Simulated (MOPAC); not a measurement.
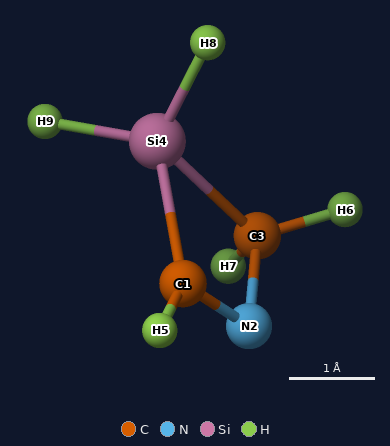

*The structure as given in the input (ball-and-stick view, seen at a tilt; atoms are numbered from 1 in the order of the input).*

Bond lengths as drawn: C–H 1.08 to 1.09 Å, C–N 1.28 to 1.47 Å, C–Si 1.91 to 1.93 Å and H–Si 1.46 Å.

## C2H5NSi: property calculation

C2H5NSi, computed with PM6-D3, closed shell, dispersion D3, COSMO solvent acetonitrile (MOPAC 23.2.5).

The geometry comes from this level: GFN2-xTB.

What the program printed:
```
MOPAC v23.2.5
PM6-D3 CALCULATION RESULTS

 *  PM6-D3     - CORRECT DISPERSION USING D3 METHOD
 *  SINGLET    - SPIN STATE DEFINED AS A SINGLET
 *  EPS=35.7   - USE COSMO IMPLICIT SOLVATION MODEL
 *  XYZ        - CARTESIAN COORDINATE SYSTEM TO BE USED
 *  1SCF       - DO 1 SCF AND THEN STOP
 *  THREADS=1  - MULTI-THREADING NOT USED
 *  AUX        - OUTPUT AUXILIARY INFORMATION
 *  DISP       - PRINT DISPERSION AND HYDROGEN BOND ENERGIES
 *  MULLIK     - THE MULLIKEN ANALYSIS TO BE PERFORMED
PM6-D3 DISP MULLIK SINGLET 1SCF XYZ EPS=35.7 AUX(PRECISION=6) T=10M THREADS=1
 mol.xyz

   ATOM   CHEMICAL          X               Y               Z
  NUMBER   SYMBOL      (ANGSTROMS)     (ANGSTROMS)     (ANGSTROMS)

     1       C          0.00000000  *   0.00000000  *   0.00000000  *
     2       N          1.27586100  *   0.00000000  *   0.00000000  *
     3       C          1.59910436  *   1.43495602  *   0.00000000  *
     4      Si         -0.28257595  *   1.88454039  *  -0.00045785  *
     5       H         -0.55562749  *  -0.92833834  *   0.00132697  *
     6       H          2.19260065  *   1.68472214  *   0.87950880  *
     7       H          2.19269640  *   1.68430206  *  -0.87957452  *
     8       H         -0.81591847  *   2.47165747  *   1.22565883  *
     9       H         -0.81521950  *   2.47390526  *  -1.22589626  *

          CARTESIAN COORDINATES

    NO.       ATOM           X           Y           Z

     1         C          0.0000      0.0000      0.0000
     2         N          1.2759      0.0000      0.0000
     3         C          1.5991      1.4350      0.0000
     4        Si         -0.2826      1.8845     -0.0005
     5         H         -0.5556     -0.9283      0.0013
     6         H          2.1926      1.6847      0.8795
     7         H          2.1927      1.6843     -0.8796
     8         H         -0.8159      2.4717      1.2257
     9         H         -0.8152      2.4739     -1.2259

           Empirical Formula: C2 H5 N Si  =     9 atoms

      MOLECULAR POINT GROUP   :   Cs

 SINGLET STATE CALCULATION

      RHF CALCULATION, NO. OF DOUBLY OCCUPIED LEVELS = 11

 -------------------------------------------------------------------------------
 PM6-D3 DISP MULLIK SINGLET 1SCF XYZ EPS=35.7 AUX(PRECISION=6) T=10M THREADS=1
 mol.xyz

     1SCF WAS SPECIFIED, SO BFGS WAS NOT USED
     SCF FIELD WAS ACHIEVED

                              PM6-D3 CALCULATION

          FINAL HEAT OF FORMATION =         43.05862 KCAL/MOL =     180.15728 KJ/MOL

          TOTAL ENERGY            =     -13002.06729 KCAL/MOL = ELECTRONIC ENERGY + CORE-CORE REPULSION + SOLVATION ENERGY
          ENERGY OF ATOMS         =      13046.17765 KCAL/MOL
                              SUM =         44.11036 KCAL/MOL
          DISPERSION ENERGY       =         -1.05174 KCAL/MOL
                              SUM =         43.05862 KCAL/MOL = FINAL HEAT OF FORMATION

          VAN DER WAALS AREA      =        111.93 SQUARE ANGSTROMS

          TOTAL ENERGY            =       -563.82300 EV
          ELECTRONIC ENERGY       =       -618.32548 EV
          CORE-CORE REPULSION     =         54.50248 EV

          DIELECTRIC ENERGY       =         -0.29195 EV
          COSMO AREA              =        111.93 SQUARE ANGSTROMS
          COSMO VOLUME            =        102.13 CUBIC ANGSTROMS

          IONIZATION POTENTIAL    =          9.350513 EV
          HOMO LUMO ENERGIES (EV) =         -9.351 -0.109
          NO. OF FILLED LEVELS    =         11
          MOLECULAR WEIGHT        =         71.1537         POINT GROUP:  Cs

          MOLECULAR DIMENSIONS (Angstroms)

            Atom       Atom       Distance
            H     7    H     5     3.89296
            H     6    H     9     3.58524
            H     8    N     2     3.09465

          SCF CALCULATIONS        =          2

          WALL-CLOCK TIME         =      0.016 SECONDS
          COMPUTATION TIME        =      0.013 SECONDS

   ATOM   CHEMICAL          X               Y               Z
  NUMBER   SYMBOL      (ANGSTROMS)     (ANGSTROMS)     (ANGSTROMS)

     1       C          0.00000000  *   0.00000000  *   0.00000000  *
     2       N          1.27586100  *   0.00000000  *   0.00000000  *
     3       C          1.59910436  *   1.43495602  *   0.00000000  *
     4      Si         -0.28257595  *   1.88454039  *  -0.00045785  *
     5       H         -0.55562749  *  -0.92833834  *   0.00132697  *
     6       H          2.19260065  *   1.68472214  *   0.87950880  *
     7       H          2.19269640  *   1.68430206  *  -0.87957452  *
     8       H         -0.81591847  *   2.47165747  *   1.22565883  *
     9       H         -0.81521950  *   2.47390526  *  -1.22589626  *

                             CARTESIAN COORDINATES

   1    C        0.000000000     0.000000000     0.000000000
   2    N        1.275861000     0.000000000     0.000000000
   3    C        1.599104357     1.434956022     0.000000000
   4   Si       -0.282575948     1.884540388    -0.000457849
   5    H       -0.555627485    -0.928338341     0.001326974
   6    H        2.192600645     1.684722144     0.879508795
   7    H        2.192696402     1.684302056    -0.879574523
   8    H       -0.815918472     2.471657468     1.225658829
   9    H       -0.815219496     2.473905263    -1.225896257

           Empirical Formula: C2 H5 N Si  =     9 atoms

      MOLECULAR POINT GROUP   :   Cs

                  EIGENVALUES
 -32.19970 -23.80952 -19.80166 -17.40641 -15.26901 -14.47078 -14.07029 -11.69132
 -11.22907 -10.55557  -9.35051  -0.10916   0.47441   0.53639   1.14496   1.50681
   2.05361   2.59895   3.68822   4.09102   4.51851   4.53434   5.51239   5.97177
   6.23360   6.76175

              NET ATOMIC CHARGES AND DIPOLE CONTRIBUTIONS

  ATOM NO.   TYPE          CHARGE      No. of ELECS.   s-Pop       p-Pop       d-Pop
    1          C          -0.270925        4.2709     1.17929     3.09164
    2          N          -0.221716        5.2217     1.71511     3.50661
    3          C          -0.534978        4.5350     1.11471     3.42026
    4         Si           0.449294        3.5507     1.21362     1.75000     0.58709
    5          H           0.166857        0.8331     0.83314
    6          H           0.181717        0.8183     0.81828
    7          H           0.180925        0.8191     0.81908
    8          H           0.024213        0.9758     0.97579
    9          H           0.024614        0.9754     0.97539
 DIPOLE           X         Y         Z       TOTAL
 POINT-CHG.    -2.895     3.150     0.001     4.278
 HYBRID         0.401    -0.211    -0.001     0.453
 SUM           -2.494     2.938    -0.000     3.854

          ATOMIC ORBITAL ELECTRON POPULATIONS

     Atom    s        px        py        pz      x^2-y^2     xz        z^2       yz        xy
    1  C   1.17929   0.99856   1.20628   0.88680
    2  N   1.71511   1.20509   1.20686   1.09466
    3  C   1.11471   1.26753   0.96981   1.18293
    4 Si   1.21362   0.49053   0.51607   0.74340   0.18579   0.11154   0.10573   0.13018   0.05385
    5  H   0.83314
    6  H   0.81828
    7  H   0.81908
    8  H   0.97579
    9  H   0.97539

           MULLIKEN POPULATION ANALYSIS

        MULLIKEN POPULATIONS AND CHARGES

      NO.  ATOM   POPULATION      CHARGE
        1    C     4.366322     -0.366322
        2    N     5.316876     -0.316876
        3    C     4.691881     -0.691881
        4   Si     3.347840      0.652160
        5    H     0.783895      0.216105
        6    H     0.775950      0.224050
        7    H     0.776966      0.223034
        8    H     0.970406      0.029594
        9    H     0.969864      0.030136

 *                    *
 * JOB ENDED NORMALLY *
 *                    *

 TOTAL JOB TIME:             0.02 SECONDS

 == MOPAC DONE ==
```

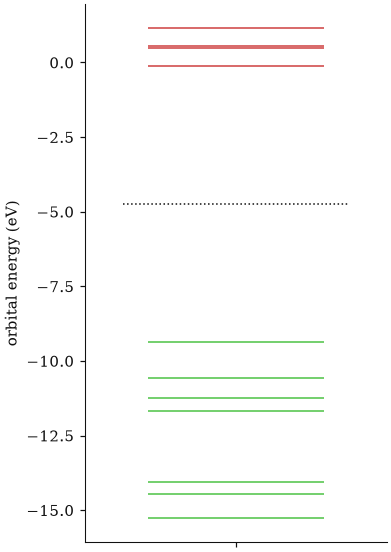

*Orbital energies near the frontier; the dotted line parts filled from empty levels, and levels within 0.02 eV of each other stand side by side.*

Highest filled −9.35 eV, lowest empty −0.11 eV, 9.24 eV apart.

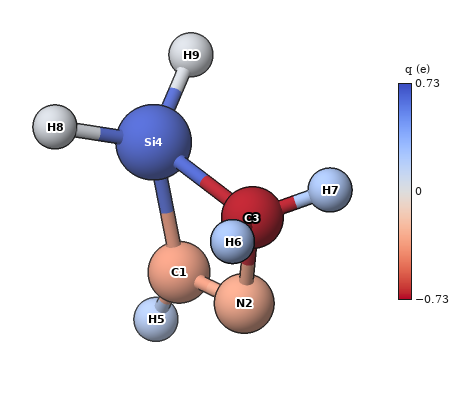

*Mulliken charges, as the colour of each atom (ball-and-stick view, seen at a tilt; atoms are numbered from 1 in the order of the input).*

By element: C −0.69 to −0.37, N −0.32, Si +0.65 and H +0.03 to +0.22 e.

The run was set up as follows.

Input (mol.mop):
```
PM6-D3 DISP MULLIK SINGLET 1SCF XYZ EPS=35.7 AUX(PRECISION=6) T=10M THREADS=1
mol.xyz

C    0.000000  1    0.000000  1    0.000000  1     0   0   0
N    1.275861  1    0.000000  1    0.000000  1     1   0   0
C    1.470913  1  102.694758  1    0.000000  1     2   1   0
Si   1.905608  1   98.527640  1    0.013920  1     1   2   3
H    1.081913  1  120.901267  1  180.081899  1     1   2   3
H    1.090026  1  110.071313  1  120.790759  1     3   2   1
H    1.090035  1  110.049385  1  239.202196  1     3   2   1
H    1.460316  1  116.843762  1  250.243515  1     4   1   2
H    1.460397  1  116.961303  1  109.724727  1     4   1   2
```

File mol.xyz:
```
9

C     -0.724790     0.496240    -0.962690
N      0.518780     0.766390    -1.054200
C      1.082260     0.100300     0.130030
Si    -0.674030    -0.527880     0.643530
H     -1.426880     0.852690    -1.704680
H      1.828380    -0.634120    -0.173430
H      1.579580     0.830640     0.768350
H     -0.918800    -1.962150     0.519110
H     -1.264500     0.077890     1.833970
```

Launch command:
```bash
obabel mol.xyz -omopin -xk "PM6-D3 DISP MULLIK SINGLET 1SCF XYZ EPS=35.7 AUX(PRECISION=6) T=10M THREADS=1" -O mol.mop
mopac mol.mop
```

Results in brief:

- outcome: converged
- total energy: −20.720113 hartree
- dispersion energy: −0.001676 hartree
- heat of formation: 43.06 kcal/mol
- basis functions: 26
- HOMO: −9.35 eV
- LUMO: −0.11 eV
- dipole moment: 3.85 D
- hardware: 1 thread of Arm Neoverse V1, 24 GiB of memory available, shared host
- peak memory: 0.12 GiB

Remarks:

Settings noted for this run: keyword. MOPAC's energies along a path are heats of formation.
